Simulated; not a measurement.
# The potential across F/Fe(110)

A slab of F/Fe(110) between vacuum on both sides (PBE, 7 × 7 k-points in the plane). The curve is the electrostatic potential energy of an electron, averaged over planes parallel to the surface; zero is the Fermi level.

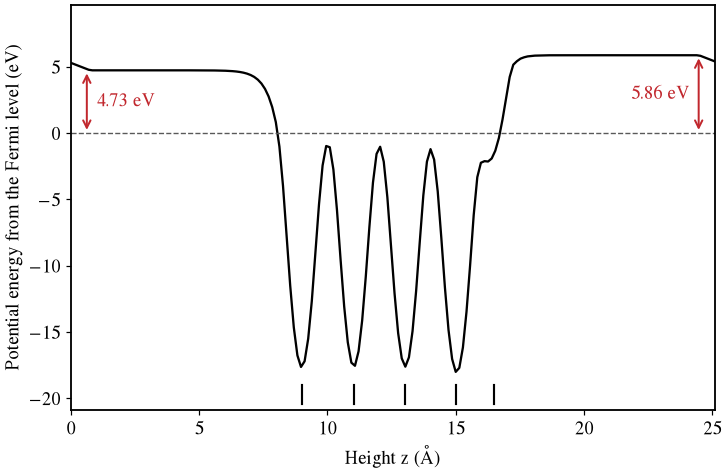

Away from the slab the potential is flat, and its height above the Fermi level is the work function: 5.86 eV on the upper face and 4.73 eV on the lower one. The difference of 1.13 eV is the step that the slab's dipole makes between its two sides. The kink at the cell's edge is the counter-step of the dipole correction. The ticks at the foot mark the five atomic layers, the adsorbate among them, 7.5 Å from the first to the last. There is one F atom to 11.6 Å² of surface. F sits on the upper face alone. The lower face is bare. Near the atoms the curve depends on how their cores are smoothed; only its flat parts count here. With so few layers the work function can still change by about a tenth of an eV as the slab grows.

Unless a measurement is named, the values are calculated.

Run time: 16 min on 4 threads of Arm Neoverse V2, shared host (relaxation of atoms and DOS, PBE, spin-polarised, Fe8F, 18 atoms, k-mesh 7×7×1, cutoff 420 eV).
